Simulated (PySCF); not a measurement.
**Geometry relaxation, with input and output: CH4F2OZn**

The run: geometry relaxation of CH4F2OZn. Method and program: PBE0-D3(BJ)/def2-SVP geometry optimisation, gas phase (PySCF 2.14.0).

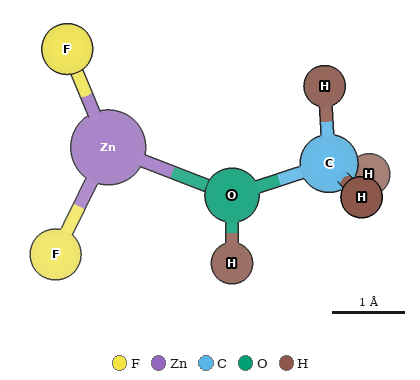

*The starting structure (ball-and-stick view, seen at a tilt). Sticks mark near contacts.*

Input:
```
{"job": {"xc": "PBE0", "basis": "def2-SVP", "d3": "d3bj", "grid": 2, "kind": "geom", "shake": 0.01}, "charge": 0, "multiplicity": 1, "parts": [{"atoms": "0-2", "charge": 0, "multiplicity": 1}, {"atoms": "3-8", "charge": 0, "multiplicity": 1}]}
F     -0.893261     1.059545     0.497682
Zn     0.380587     0.584750    -0.444055
F      1.148813    -0.905617    -0.431845
C      2.510462     3.012871    -0.370153
O      2.055494     1.647905    -0.239880
H      2.755542     3.238883    -1.400739
H      3.328889     3.206363     0.299914
H      1.650390     3.641208    -0.083560
H      2.803173     1.066699    -0.374531
```

The first line tells a small driver script what to run in PySCF; the rest is the geometry in Å.

Run on 1 CPU thread, shared host.

Run as:
```bash
OMP_NUM_THREADS=1 python <driver script> task.json out
```

The program's output:
```
step   0  E = -2093.77575378  max force = 0.063933
step   1  E = -2093.79550440  max force = 0.026802
step   2  E = -2093.80154867  max force = 0.015657
step   3  E = -2093.80673423  max force = 0.010093
step   4  E = -2093.80796375  max force = 0.006120
step   5  E = -2093.80935773  max force = 0.004102
step   6  E = -2093.80946746  max force = 0.001909
step   7  E = -2093.80954778  max force = 0.000714
step   8  E = -2093.80961184  max force = 0.001024
step   9  E = -2093.80962840  max force = 0.000760
step  10  E = -2093.80964151  max force = 0.000611
step  11  E = -2093.80965462  max force = 0.000890
step  12  E = -2093.80968017  max force = 0.001513
step  13  E = -2093.80971449  max force = 0.001644
step  14  E = -2093.80975253  max force = 0.001027
step  15  E = -2093.80979667  max force = 0.000889
step  16  E = -2093.80984075  max force = 0.001378
step  17  E = -2093.80987790  max force = 0.001401
step  18  E = -2093.80990068  max force = 0.001140
step  19  E = -2093.80991352  max force = 0.000596
step  20  E = -2093.80991984  max force = 0.000434
optimisation converged
```

Trajectory as extended XYZ (Å, eV, eV/Å), 21 frames, from step=0 to step=20:
```
9
Properties=species:S:1:pos:R:3:forces:R:3 step=0 energy=-56974.54027
F    -0.8933    1.0595    0.4977   -3.2876   1.7144   1.8015
Zn    0.3806    0.5847   -0.4441    0.7250   0.8907  -1.0738
F     1.1488   -0.9056   -0.4319    1.9752  -3.0127  -0.6182
C     2.5105    3.0129   -0.3701   -1.7400  -0.6995   0.1490
O     2.0555    1.6479   -0.2399    0.8467   1.5437  -0.2087
H     2.7555    3.2389   -1.4007    0.3415   0.1100  -0.5456
H     3.3289    3.2064    0.2999    0.6905   0.1331   0.4628
H     1.6504    3.6412   -0.0836    0.1962  -0.0514   0.0375
H     2.8032    1.0667   -0.3745    0.2525  -0.6283  -0.0044
9
Properties=species:S:1:pos:R:3:forces:R:3 step=1 energy=-56975.07772
F    -1.0777    1.1667    0.5476    0.8672  -0.0897  -0.9404
Zn    0.3612    0.5707   -0.4081   -0.5556  -0.9228   1.3782
F     1.2773   -1.0243   -0.5072   -0.2983   1.0949  -0.3030
C     2.5115    3.0147   -0.3751   -0.5523  -0.1632   0.0551
O     2.0791    1.6665   -0.2291    0.2869   0.1760  -0.2081
H     2.7583    3.2434   -1.4204    0.1696   0.0147  -0.0784
H     3.3571    3.2213    0.2898    0.1436   0.0445   0.0246
H     1.6634    3.6458   -0.0780    0.0443   0.0168   0.0486
H     2.8100    1.0478   -0.3667   -0.1053  -0.1713   0.0234
9
Properties=species:S:1:pos:R:3:forces:R:3 step=2 energy=-56975.24219
F    -1.0979    1.1764    0.5003    0.5504   0.0080  -0.5403
Zn    0.3773    0.5563   -0.3190   -0.5780  -0.6321   0.8051
F     1.2948   -0.9875   -0.5710   -0.0391   0.6947  -0.1526
C     2.5051    3.0125   -0.3775   -0.0936  -0.1447   0.0259
O     2.0846    1.6683   -0.2005    0.0459   0.0581  -0.0802
H     2.7457    3.2240   -1.4313    0.0500   0.0017   0.0035
H     3.3725    3.2294    0.2616    0.0376   0.0379  -0.0130
H     1.6702    3.6545   -0.0677    0.0015  -0.0322   0.0062
H     2.7880    1.0186   -0.3422    0.0253   0.0086  -0.0546
9
Properties=species:S:1:pos:R:3:forces:R:3 step=3 energy=-56975.38330
F    -1.1244    1.1993    0.3845   -0.3822   0.3586   0.1681
Zn    0.3966    0.5130   -0.1060   -0.3151  -0.0930  -0.0304
F     1.3862   -0.8184   -0.6903    0.5190  -0.4320  -0.1411
C     2.4827    2.9828   -0.3811    0.2162   0.1091   0.0066
O     2.0894    1.6534   -0.1343    0.2225  -0.0281   0.1857
H     2.6787    3.1591   -1.4526   -0.0848   0.0105   0.0292
H     3.3904    3.2422    0.1894   -0.0684  -0.0104   0.0166
H     1.6601    3.6230   -0.0423   -0.0169   0.0793  -0.0550
H     2.7805    0.9982   -0.3143   -0.0903   0.0060  -0.1798
9
Properties=species:S:1:pos:R:3:forces:R:3 step=4 energy=-56975.41675
F    -1.1388    1.2144    0.3603   -0.1392   0.2163   0.0475
Zn    0.3847    0.5035   -0.1255   -0.2735  -0.1494   0.0272
F     1.4159   -0.8459   -0.6358    0.3147  -0.1139  -0.0571
C     2.4892    2.9888   -0.3723    0.1417  -0.0237  -0.0179
O     2.0859    1.6550   -0.1407    0.0370   0.0881   0.1457
H     2.6657    3.1799   -1.4439   -0.0354   0.0038   0.0133
H     3.4055    3.2301    0.1903   -0.0333  -0.0178   0.0098
H     1.6803    3.6397   -0.0176   -0.0199  -0.0130  -0.0228
H     2.7518    0.9872   -0.3617    0.0079   0.0095  -0.1455
9
Properties=species:S:1:pos:R:3:forces:R:3 step=5 energy=-56975.45468
F    -1.1732    1.2615    0.2494    0.0688  -0.0122   0.0004
Zn    0.3589    0.4715   -0.0956   -0.0763  -0.0507  -0.0077
F     1.5306   -0.8093   -0.5364    0.0230   0.0686  -0.0082
C     2.4986    2.9817   -0.3539   -0.0129  -0.1235  -0.0410
O     2.0738    1.6520   -0.1306   -0.1380   0.2110   0.1080
H     2.6102    3.1985   -1.4286    0.0296   0.0008  -0.0086
H     3.4485    3.1855    0.1640    0.0171  -0.0004  -0.0075
H     1.7271    3.6476    0.0551   -0.0044  -0.0538   0.0112
H     2.6656    0.9636   -0.4705    0.0932  -0.0399  -0.0465
9
Properties=species:S:1:pos:R:3:forces:R:3 step=6 energy=-56975.45767
F    -1.1768    1.2512    0.2480    0.0487  -0.0245   0.0137
Zn    0.3569    0.4632   -0.0863   -0.0286  -0.0198  -0.0427
F     1.5577   -0.7841   -0.5474   -0.0037   0.0156   0.0014
C     2.4966    2.9795   -0.3535   -0.0020  -0.0535  -0.0319
O     2.0668    1.6562   -0.1226   -0.0648   0.0982   0.0732
H     2.6117    3.1910   -1.4292    0.0149   0.0036  -0.0032
H     3.4476    3.1825    0.1635    0.0099   0.0100  -0.0048
H     1.7259    3.6473    0.0527    0.0035  -0.0034   0.0042
H     2.6536    0.9658   -0.4723    0.0222  -0.0263  -0.0099
9
Properties=species:S:1:pos:R:3:forces:R:3 step=7 energy=-56975.45986
F    -1.1790    1.2229    0.2700    0.0105  -0.0162   0.0131
Zn    0.3568    0.4552   -0.0916   -0.0061  -0.0113  -0.0327
F     1.5775   -0.7672   -0.5665   -0.0038  -0.0063  -0.0012
C     2.4950    2.9816   -0.3553    0.0276   0.0170  -0.0285
O     2.0560    1.6656   -0.1155    0.0018  -0.0263   0.0367
H     2.6274    3.1821   -1.4316   -0.0069   0.0025   0.0014
H     3.4417    3.1861    0.1699   -0.0024   0.0080   0.0010
H     1.7228    3.6557    0.0359    0.0053   0.0317  -0.0037
H     2.6418    0.9706   -0.4625   -0.0260   0.0010   0.0138
9
Properties=species:S:1:pos:R:3:forces:R:3 step=8 energy=-56975.46160
F    -1.1840    1.1696    0.3085   -0.0342  -0.0050   0.0093
Zn    0.3570    0.4406   -0.0969    0.0087   0.0157  -0.0149
F     1.6068   -0.7419   -0.5962    0.0074  -0.0335  -0.0035
C     2.4941    2.9877   -0.3598    0.0527   0.0397  -0.0278
O     2.0387    1.6808   -0.1035    0.0316  -0.0488   0.0263
H     2.6508    3.1668   -1.4367   -0.0246  -0.0029   0.0025
H     3.4344    3.1941    0.1772   -0.0131  -0.0039   0.0052
H     1.7242    3.6795    0.0045   -0.0009   0.0207  -0.0054
H     2.6180    0.9755   -0.4441   -0.0276   0.0180   0.0082
9
Properties=species:S:1:pos:R:3:forces:R:3 step=9 energy=-56975.46205
F    -1.1880    1.1537    0.3198   -0.0208  -0.0065  -0.0014
Zn    0.3565    0.4385   -0.0987    0.0035   0.0163   0.0000
F     1.6112   -0.7400   -0.5981    0.0020  -0.0115  -0.0027
C     2.4959    2.9904   -0.3626    0.0263   0.0232  -0.0216
O     2.0352    1.6860   -0.0998    0.0208  -0.0391   0.0244
H     2.6547    3.1621   -1.4404   -0.0144  -0.0008   0.0013
H     3.4350    3.1962    0.1763   -0.0070  -0.0026  -0.0004
H     1.7278    3.6879   -0.0049    0.0012   0.0104  -0.0031
H     2.6119    0.9778   -0.4388   -0.0115   0.0107   0.0035
9
Properties=species:S:1:pos:R:3:forces:R:3 step=10 energy=-56975.46241
F    -1.1948    1.1419    0.3249   -0.0033  -0.0085  -0.0059
Zn    0.3556    0.4382   -0.0940   -0.0032   0.0209   0.0010
F     1.6130   -0.7375   -0.5957   -0.0004   0.0034   0.0023
C     2.4988    2.9922   -0.3667   -0.0131  -0.0117  -0.0147
O     2.0342    1.6897   -0.0933    0.0024   0.0124   0.0314
H     2.6521    3.1553   -1.4463    0.0014  -0.0003  -0.0028
H     3.4397    3.1979    0.1683    0.0041  -0.0029  -0.0060
H     1.7351    3.6965   -0.0120    0.0012  -0.0085   0.0026
H     2.6064    0.9784   -0.4322    0.0109  -0.0047  -0.0079
9
Properties=species:S:1:pos:R:3:forces:R:3 step=11 energy=-56975.46276
F    -1.2039    1.1338    0.3261    0.0151  -0.0083  -0.0092
Zn    0.3539    0.4414   -0.0866   -0.0093   0.0210   0.0017
F     1.6136   -0.7341   -0.5855   -0.0026   0.0149   0.0037
C     2.5024    2.9925   -0.3727   -0.0458  -0.0328  -0.0073
O     2.0347    1.6934   -0.0843   -0.0096   0.0374   0.0312
H     2.6448    3.1459   -1.4551    0.0138   0.0012  -0.0058
H     3.4484    3.1977    0.1530    0.0131   0.0002  -0.0107
H     1.7450    3.7035   -0.0173    0.0033  -0.0154   0.0061
H     2.6011    0.9783   -0.4247    0.0219  -0.0182  -0.0097
9
Properties=species:S:1:pos:R:3:forces:R:3 step=12 energy=-56975.46346
F    -1.2219    1.1238    0.3260    0.0332  -0.0010  -0.0074
Zn    0.3501    0.4520   -0.0680   -0.0181   0.0177  -0.0054
F     1.6139   -0.7231   -0.5620    0.0015   0.0205   0.0047
C     2.5093    2.9905   -0.3866   -0.0778  -0.0516   0.0011
O     2.0368    1.7005   -0.0629   -0.0203   0.0619   0.0307
H     2.6265    3.1223   -1.4747    0.0245   0.0018  -0.0092
H     3.4685    3.1955    0.1139    0.0211   0.0023  -0.0146
H     1.7671    3.7157   -0.0276    0.0051  -0.0198   0.0096
H     2.5899    0.9755   -0.4052    0.0308  -0.0318  -0.0095
9
Properties=species:S:1:pos:R:3:forces:R:3 step=13 energy=-56975.46439
F    -1.2443    1.1214    0.3223    0.0422   0.0114  -0.0002
Zn    0.3444    0.4725   -0.0415   -0.0268   0.0052  -0.0160
F     1.6130   -0.7049   -0.5245    0.0080   0.0179   0.0021
C     2.5179    2.9837   -0.4074   -0.0846  -0.0486   0.0047
O     2.0409    1.7099   -0.0304   -0.0236   0.0598   0.0267
H     2.5959    3.0846   -1.5023    0.0251   0.0017  -0.0100
H     3.4981    3.1872    0.0511    0.0213   0.0036  -0.0148
H     1.8003    3.7295   -0.0407    0.0064  -0.0154   0.0096
H     2.5737    0.9689   -0.3737    0.0320  -0.0355  -0.0021
9
Properties=species:S:1:pos:R:3:forces:R:3 step=14 energy=-56975.46543
F    -1.2602    1.1339    0.3187    0.0327   0.0255   0.0101
Zn    0.3392    0.4982   -0.0171   -0.0286  -0.0171  -0.0283
F     1.6084   -0.6857   -0.4895    0.0145   0.0076   0.0008
C     2.5243    2.9727   -0.4285   -0.0528  -0.0212  -0.0037
O     2.0468    1.7178    0.0038   -0.0104   0.0269   0.0245
H     2.5619    3.0424   -1.5283    0.0126   0.0003  -0.0057
H     3.5255    3.1744   -0.0164    0.0110   0.0027  -0.0088
H     1.8328    3.7389   -0.0542    0.0049  -0.0050   0.0049
H     2.5614    0.9601   -0.3356    0.0160  -0.0199   0.0062
9
Properties=species:S:1:pos:R:3:forces:R:3 step=15 energy=-56975.46663
F    -1.2651    1.1660    0.3156    0.0133   0.0339   0.0158
Zn    0.3350    0.5247   -0.0003   -0.0179  -0.0457  -0.0340
F     1.6009   -0.6701   -0.4610    0.0087  -0.0025  -0.0004
C     2.5272    2.9588   -0.4463    0.0032   0.0165  -0.0242
O     2.0543    1.7214    0.0348    0.0124  -0.0206   0.0271
H     2.5278    3.0016   -1.5485   -0.0067  -0.0009   0.0023
H     3.5461    3.1593   -0.0786   -0.0038   0.0008   0.0024
H     1.8588    3.7413   -0.0647    0.0007   0.0083  -0.0024
H     2.5553    0.9496   -0.2981   -0.0098   0.0101   0.0135
9
Properties=species:S:1:pos:R:3:forces:R:3 step=16 energy=-56975.46783
F    -1.2574    1.2119    0.3154   -0.0071   0.0313   0.0137
Zn    0.3322    0.5446    0.0058    0.0032  -0.0708  -0.0329
F     1.5906   -0.6634   -0.4468   -0.0091  -0.0015   0.0014
C     2.5267    2.9455   -0.4573    0.0491   0.0411  -0.0430
O     2.0623    1.7196    0.0577    0.0332  -0.0514   0.0356
H     2.5011    2.9695   -1.5601   -0.0205  -0.0012   0.0093
H     3.5563    3.1484   -0.1213   -0.0146  -0.0014   0.0119
H     1.8720    3.7372   -0.0714   -0.0036   0.0149  -0.0079
H     2.5565    0.9394   -0.2690   -0.0305   0.0391   0.0120
9
Properties=species:S:1:pos:R:3:forces:R:3 step=17 energy=-56975.46884
F    -1.2465    1.2502    0.3184   -0.0213   0.0183   0.0071
Zn    0.3307    0.5555    0.0080    0.0154  -0.0721  -0.0232
F     1.5855   -0.6585   -0.4414   -0.0269   0.0072   0.0030
C     2.5259    2.9353   -0.4654    0.0545   0.0395  -0.0443
O     2.0680    1.7197    0.0796    0.0336  -0.0417   0.0395
H     2.4795    2.9407   -1.5678   -0.0201  -0.0005   0.0104
H     3.5624    3.1408   -0.1529   -0.0153  -0.0027   0.0134
H     1.8813    3.7359   -0.0806   -0.0054   0.0115  -0.0081
H     2.5534    0.9331   -0.2451   -0.0144   0.0404   0.0022
9
Properties=species:S:1:pos:R:3:forces:R:3 step=18 energy=-56975.46946
F    -1.2305    1.2765    0.3251   -0.0244   0.0043  -0.0001
Zn    0.3311    0.5526    0.0012    0.0287  -0.0586  -0.0161
F     1.5751   -0.6676   -0.4555   -0.0309   0.0215   0.0098
C     2.5223    2.9327   -0.4646    0.0306   0.0176  -0.0254
O     2.0736    1.7150    0.0868    0.0439  -0.0243   0.0268
H     2.4754    2.9314   -1.5668   -0.0089   0.0001   0.0054
H     3.5562    3.1481   -0.1511   -0.0081  -0.0006   0.0065
H     1.8703    3.7301   -0.0851   -0.0047   0.0006  -0.0035
H     2.5667    0.9338   -0.2371   -0.0263   0.0393  -0.0034
9
Properties=species:S:1:pos:R:3:forces:R:3 step=19 energy=-56975.46981
F    -1.2320    1.2751    0.3299   -0.0055  -0.0103  -0.0066
Zn    0.3316    0.5533    0.0078   -0.0054  -0.0108   0.0025
F     1.5831   -0.6571   -0.4511   -0.0198   0.0203   0.0057
C     2.5239    2.9294   -0.4736   -0.0190  -0.0074   0.0039
O     2.0755    1.7259    0.1120    0.0139   0.0208   0.0078
H     2.4564    2.9047   -1.5742    0.0056   0.0002  -0.0018
H     3.5639    3.1431   -0.1808    0.0016   0.0004  -0.0021
H     1.8842    3.7403   -0.1013   -0.0021  -0.0065   0.0016
H     2.5536    0.9380   -0.2159    0.0307  -0.0067  -0.0110
9
Properties=species:S:1:pos:R:3:forces:R:3 step=20 energy=-56975.46998
F    -1.2308    1.2674    0.3267    0.0049  -0.0086  -0.0052
Zn    0.3331    0.5458    0.0040   -0.0024  -0.0021  -0.0007
F     1.5804   -0.6656   -0.4575   -0.0079   0.0100   0.0039
C     2.5215    2.9341   -0.4678   -0.0223  -0.0120   0.0065
O     2.0775    1.7210    0.1015    0.0161   0.0200   0.0043
H     2.4643    2.9196   -1.5692    0.0061   0.0006  -0.0028
H     3.5568    3.1536   -0.1628    0.0026   0.0021  -0.0028
H     1.8710    3.7355   -0.0937   -0.0012  -0.0052   0.0019
H     2.5664    0.9411   -0.2283    0.0040  -0.0049  -0.0050
```

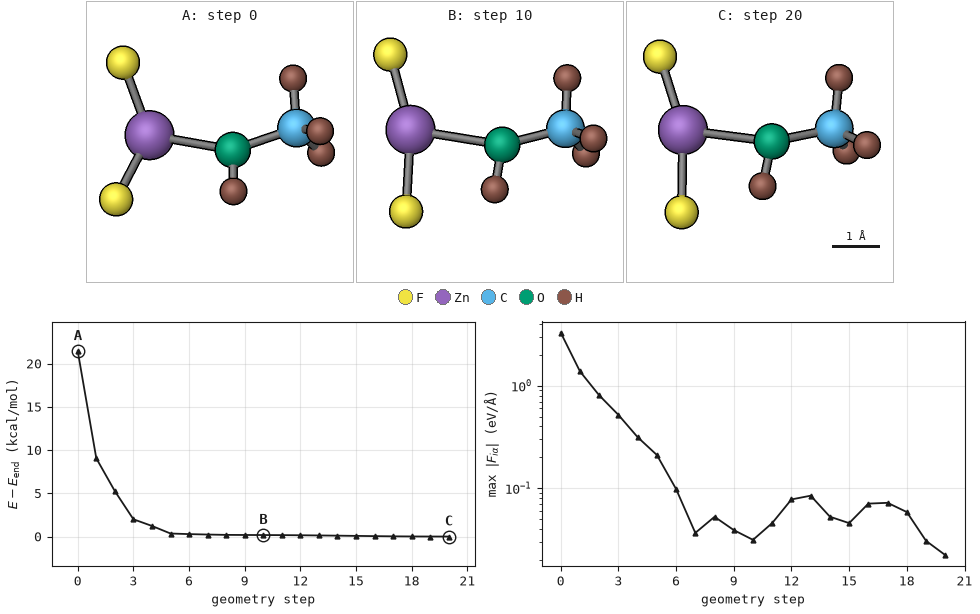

*Frames of the relaxation (ball-and-stick view, seen at a tilt) above the curves, on which the letters mark them (steps are counted from 0).*

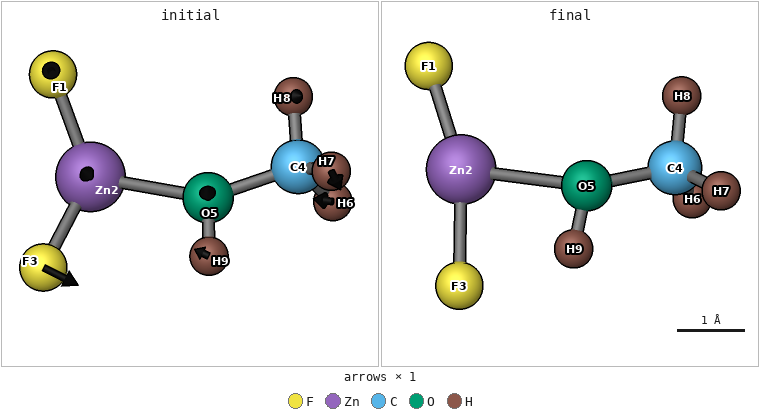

*Before (left) and after (right) the relaxation, at one scale (ball-and-stick view, seen at a tilt). The black arrows give the displacements, at true length.*

F3 moves most after the best rigid fit: 0.61 Å. By element the largest moves are F 0.61 Å, H 0.36 Å, O 0.34 Å, Zn 0.31 Å, C 0.06 Å. Distances before and after: Zn2–F3 1.677 → 1.799 Å, Zn2–O5 1.994 → 2.106 Å, F1–Zn2 1.654 → 1.752 Å, C4–O5 1.445 → 1.412 Å. Among the angles that change: F1–Zn2–F3 127.2° → 160.6°, Zn2–O5–H9 108.5° → 87.3°, F3–Zn2–O5 95.1° → 79.2°. The energy falls by 21.4 kcal/mol in 20 geometry steps. Largest force component: 3.3 eV/Å at the start, 0.022 eV/Å at the end. (Atoms are counted from 1 in the order of the input.)

Results in brief:

| quantity | value |
| --- | --- |
| outcome | converged |
| total energy | −2093.809920 hartree |
| dipole moment | 3.95 D |
| point group | C1 |
| wall time | 2.5 min |
| peak memory | 0.53 GiB |

Hardware used: one thread of Intel Xeon Platinum 8259CL. The machine was shared with other jobs.
